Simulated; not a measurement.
CAlBCl (SMILES [Cl][Al]1[B]=[C]1) (doublet)

The calculation's input:

```
crystal:
  periodic: [false, false, false]
  atoms:
    - symbol: C
      position_ang: [1.298593, 2.812590, -1.122629]
    - symbol: Al
      position_ang: [2.465824, 1.810600, -2.094459]
    - symbol: B
      position_ang: [1.690874, 1.946903, -0.090263]
    - symbol: Cl
      position_ang: [3.655219, 0.984849, -3.586425]
basis:
  gaussian: {orbitals: def2-TZVPD}
magnetization: {spin_polarized: true, initial_magnetization: 1}
hamiltonian: {xc: pbe0}
output: {forces: true, orbitals: {seedname: orbitals}}
```

Command:

```sh
dft run input.yaml --threads 1 --pin off --max-ram 2610MiB --events-out events.jsonl --progress --plain --runs-dir runs
```

Geometry: r2SCAN-D4/def2-SVP.

Computed with isolated molecule in a Gaussian basis; Kohn-Sham density functional theory, functional PBE0.

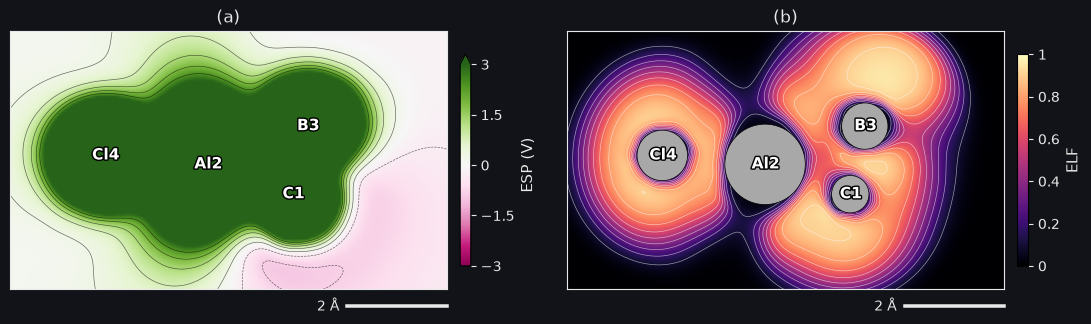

Figure 1. (a) electrostatic potential; (b) electron localisation function on the molecular plane. Grey discs cover the atomic cores in the ELF map.

Q: Describe what can be read from this map.

A: Atoms in the plane: C, Al, B and Cl.
C–B (1.40 Å): the ELF peaks at about 0.85 between the atoms: localised, covalent bonding.
C–Al (1.82 Å): the ELF peaks at about 0.70 in the valence shell of C, 0.7 Å from its nucleus, and is about 0.50 at the midpoint.
Al–Cl (2.08 Å): the ELF peaks at about 0.85 in the valence shell of Cl, 0.9 Å from its nucleus, and is about 0.80 at the midpoint.
Al–B (2.15 Å): the ELF peaks at about 0.70 in the valence shell of B, 0.8 Å from its nucleus, and is about 0.65 at the midpoint.
The ELF also peaks beside Cl4 and B3, away from the bonds: non-bonding electrons, paired or unpaired.
In this plane, outside the dense part of the molecule, the potential is most negative (−0.9 V) near C1.

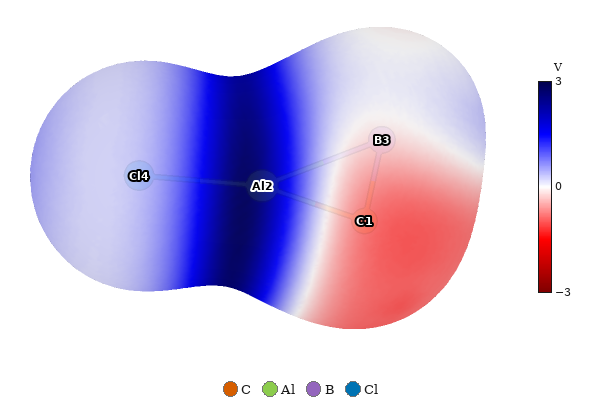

Figure 2. The molecular electrostatic potential painted on the density surface at 0.002 e/bohr³, seen across its widest extent; red is negative and blue positive.

Q: Describe the electrostatic potential map.

A: The most negative region (about −1.0 V) lies over C1, the most positive (about +2.8 V) over Al2.

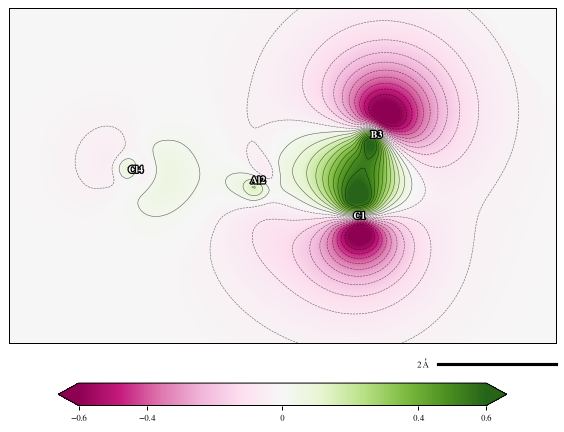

Figure 3. The HOMO (α) on the molecular plane (values in Å⁻³ᐟ²; the overall sign is arbitrary).

Q: Where does this orbital lie, and at what energy?

A: By Hirshfeld shares it lies mainly on B3 (about 55 %) and C1 (about 35 %); it is symmetric in the molecular plane (an in-plane orbital: σ, lone-pair or in-plane π type). Its energy is −7.42 eV.

Timing: the run behind this (4 atoms in its input) took 12 s on one thread of Arm Neoverse V1. The host was shared, and the program was a development build.
